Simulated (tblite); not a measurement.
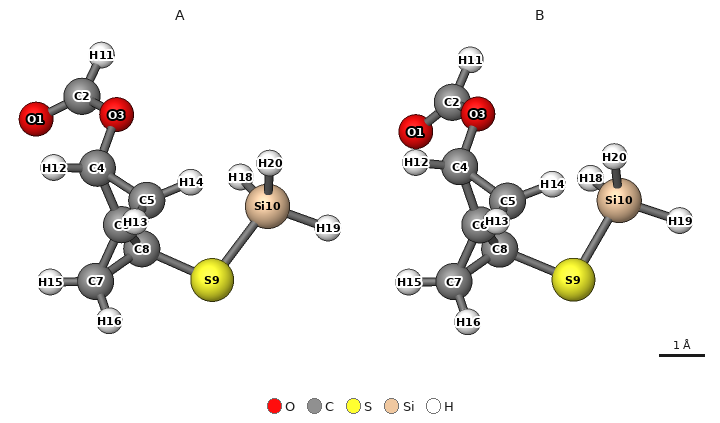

Two geometries of C$_{6}$H$_{10}$O$_{2}$SSi, drawn at one scale. One is the start of a relaxation, the other its converged end. Style: ball-and-stick. Shown at a tilt.

All numbers below come from GFN2-xTB geometry optimisation, gas phase (tblite). 

> Which of the two is the end point?

Structure B is the relaxed one. After 117 geometry steps the energy has fallen by 0.269 eV. The largest move after the best rigid fit is that of an O atom, 0.56 Å. Largest moves by element: O 0.56 Å, H 0.38 Å, C 0.27 Å, Si 0.23 Å, S 0.04 Å. Near-neighbour distances that change, for instance: C–S 1.741 → 1.803 Å, C–O 1.456 → 1.420 Å, H–Si 1.479 → 1.450 Å, C–C 1.450 → 1.478 Å. Among the angles between lasting bonds that change: S–Si–H 109.6° → 103.4°, C–S–Si 104.0° → 98.5°, O–C–H 117.1° → 112.3°.

Cost: the GFN2-xTB geometry optimisation behind this (20 atoms in its input) needed 1.1 s (wall time) on one thread of Arm Neoverse V1, with a peak memory of 0.17 GiB. The host was shared, so the time is rough.
